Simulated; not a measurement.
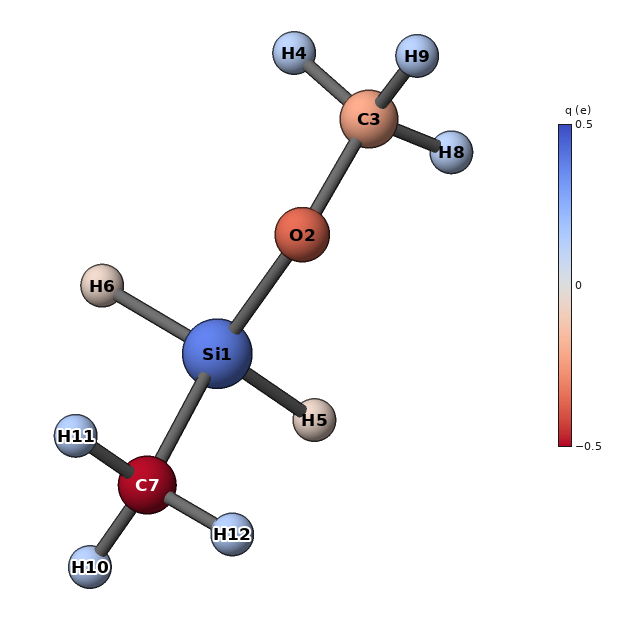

Atoms are coloured by their Mulliken charges. Computed geometry: PBE0-D4/def2-TZVP optimisation. Properties computed with RKS PBE0-D4/def2-TZVP.

Give the Mulliken charges atom by atom.

```csv
atom,value (e)
Si1,0.38
O2,−0.35
C3,−0.21
H4,0.12
H5,−0.06
H6,−0.06
C7,−0.49
H8,0.12
H9,0.13
H10,0.14
H11,0.14
H12,0.14
```

Mulliken values depend strongly on the basis set and can even reverse the polarity of a bond.

Timing: the PBE0-D4/def2-TZVP run behind this (12 atoms in its input) took 51 s of wall time on 4 threads of Arm Neoverse V1. The host was shared, so the time is rough. The program was a development build.
